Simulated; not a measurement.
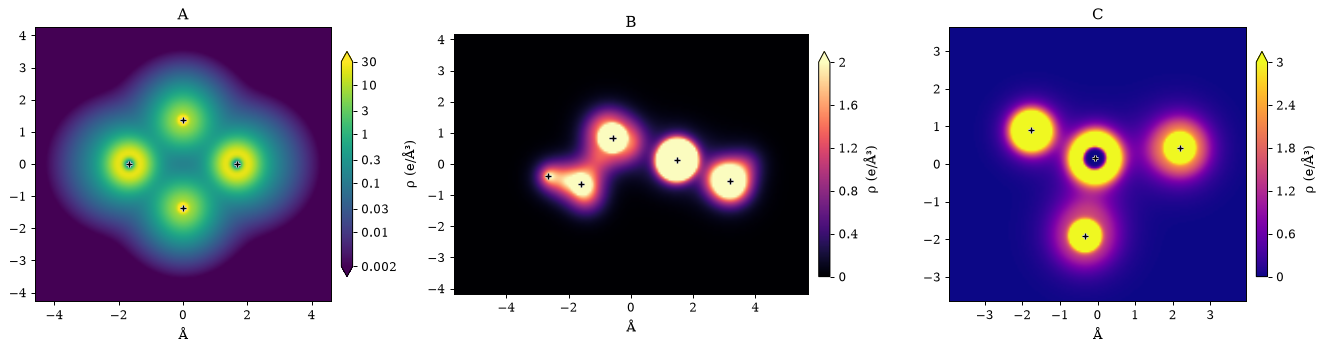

The electron density of 3 systems, each on a plane through atoms (crosses mark nuclei in the plane).

All numbers below come from isolated molecule in a Gaussian basis; Kohn-Sham density functional theory, functional PBE0.

System 1: C₂H₈CuNS, the plane of atoms C1, S5 and Cu3. Geometry: PBE0-D4/def2-SVP.

```yaml
atoms:
  - { symbol: C, position_ang: [-1.2664, -1.4924, -0.2148] }
  - { symbol: C, position_ang: [1.4804, -1.1782, 0.0953] }
  - { symbol: Cu, position_ang: [-0.1648, 1.5052, -0.3296] }
  - { symbol: N, position_ang: [-0.5292, 3.2170, 0.1750] }
  - { symbol: S, position_ang: [0.1213, -0.5857, -0.9394] }
  - { symbol: H, position_ang: [-1.3615, -1.2745, 0.8576] }
  - { symbol: H, position_ang: [-2.1721, -1.1515, -0.7334] }
  - { symbol: H, position_ang: [-1.1364, -2.5718, -0.3793] }
  - { symbol: H, position_ang: [1.2854, -0.9726, 1.1567] }
  - { symbol: H, position_ang: [2.3786, -0.6305, -0.2188] }
  - { symbol: H, position_ang: [1.6338, -2.2548, -0.0672] }
  - { symbol: H, position_ang: [-0.1206, 3.4531, 1.0816] }
  - { symbol: H, position_ang: [-0.1281, 3.9019, -0.4690] }
```

System 2: Cl₂F₂SW (SMILES [F][W]([F])(=[S])([Cl])[Cl]), the plane of atoms F4, W6 and S5. Geometry: PBE0-D4/def2-SVP; core potentials replace the inner electrons of W.

```xyz
6

Cl    0.7457    1.7648   -1.1471
Cl   -1.7853    1.1257    0.7295
F    -0.1080   -0.9848    1.6369
F     1.8385   -0.4931    0.1939
S    -0.7253   -1.3501   -1.4382
W     0.0343   -0.0625    0.0250
```

System 3: H₆In₂O₂ (SMILES [OH+]1[InH2-][OH+][InH2-]1), the plane of atoms In1, O4 and In2. Geometry: PBE0-D4/def2-SVP; core potentials replace the inner electrons of In.

```xyz
10

In   -0.2299    1.6514    0.4116
In    1.6074    2.0940   -2.3782
O     0.3868    3.2128   -0.9696
O     0.9890    0.5322   -0.9982
H    -0.3273    3.7303   -1.3578
H     0.7073    1.7610    1.8505
H    -1.8938    1.3668    0.0781
H     1.7026    0.0135   -0.6105
H     3.2707    2.3784   -2.0419
H     0.6725    1.9849   -3.8186
```

Q: Which map belongs to which system?

A: Panel A is system 3, H₆In₂O₂: the plane holds In and O. In–O (2.17 Å): ρ at the midpoint is about 0.5 e/Å³. Panel B is system 1, C₂H₈CuNS: the plane holds C, Cu, N, S and H. C–S (1.81 Å): ρ at the midpoint is about 1.3 e/Å³. Panel C is system 2, Cl₂F₂SW: the plane holds Cl, F, S and W. W–F (1.86 Å): the density is about 1.1 e/Å³ at the midpoint.

Timing: 3 timed runs behind this (inputs of 6 to 13 atoms) took 5.1 to 10 s of wall time each, on 2 threads of Arm Neoverse V2 or Intel Xeon Platinum 8488C (Sapphire Rapids). Launch command of the longest: `dft run input.yaml --threads 2 --pin off --max-ram 5220MiB --events-out events.jsonl --progress --plain --runs-dir runs`. The hosts were shared, and the program was a development build.
